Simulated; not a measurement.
C3H8BNO

```tsv
atom	x (Å)	y (Å)	z (Å)
B	1.8417	-2.1453	0.8233
C	0.7995	-1.1223	0.8136
O	-0.3718	-1.3157	0.0286
C	-1.0280	-0.3425	-0.4372
N	-0.6380	0.9156	-0.3003
C	-1.3162	2.0535	-0.8634
H	1.7554	-3.1416	0.1338
H	2.8181	-1.9682	1.5239
H	0.7035	-0.2251	1.4367
H	0.3101	1.0091	0.0757
H	-1.9451	-0.5771	-0.9881
H	-2.2628	1.7321	-1.3198
H	-1.5452	2.7987	-0.0862
H	-0.7061	2.5352	-1.6432
```

Level of theory: RKS PBE0-D4/def2-SVP.

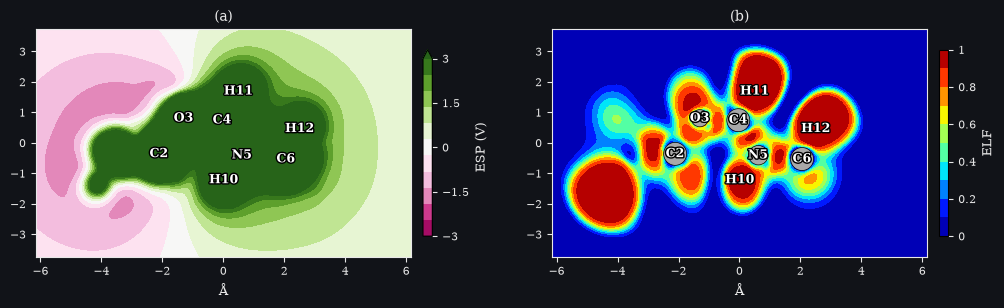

Figure 1. (a) molecular electrostatic potential; (b) ELF on the plane of atoms N5, C4 and H11. Grey discs cover the atomic cores in the ELF map.

### Interpret the plot.

- Atoms in the plane: C, O, N and H.
- C–O (1.26 Å): the ELF peaks at about 0.90 between the atoms (a short, strongly polar bond).
- C–N (1.32 Å): the ELF peaks at about 0.95 between the atoms; a covalent bond.
- N–H (1.02 Å): the ELF climbs to about 1 towards the hydrogen, as it does in any bond to H: an ordinary covalent bond to hydrogen.
- C–O (1.42 Å): the ELF peaks at about 0.90 between the atoms (a polar covalent bond).
- C–N (1.44 Å): the ELF peaks at about 0.95 between the atoms; a shared electron pair.
- The ELF also peaks beside O3, away from the bonds: lone-pair regions.
- In this plane, outside the dense part of the molecule, the potential is most negative (−1.7 V) near H7, which lies off the plane.

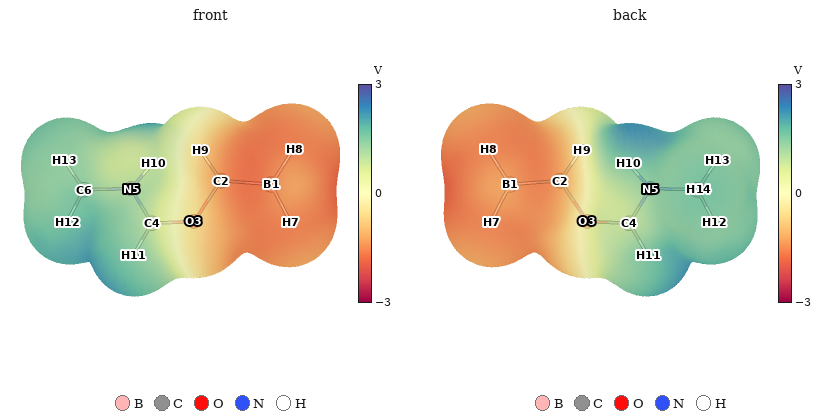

Figure 2. The molecular electrostatic potential painted on the density surface at 0.002 e/bohr³, seen from the front and from behind; red is negative and blue positive.

### Where is the surface potential most negative and most positive?

The most negative region (about −1.9 V) lies over H8, the most positive (about +2.3 V) over H10.

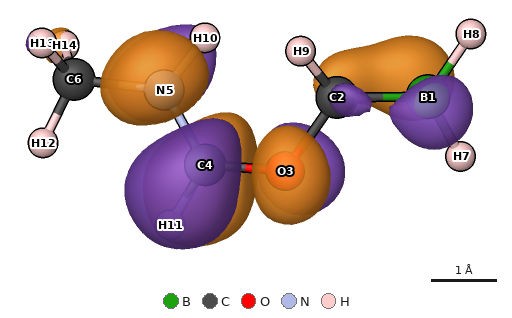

Figure 3. One frontier orbital at ±0.1 Å⁻³ᐟ² (orange and purple are the two phases), seen at a tilt.

### Which orbital is it: HOMO or LUMO?

The LUMO, at −1.03 eV. By Hirshfeld shares it lies mainly on C4 (about 40 %), O3 (about 20 %), N5 (about 15 %) and B1 (about 5 %).

Run time: the PBE0-D4/def2-SVP relaxation behind this (14 atoms in its input) took 87 s (wall time) on 2 threads of Intel Xeon Platinum 8488C (Sapphire Rapids), with a peak memory of 0.31 GiB. Command: `dft run input.yaml --threads 2 --pin off --max-ram 3072MiB --backend cpu --events-out ev --progress --plain --runs-dir out`. The host was shared, so the time is rough. The program was a development build.
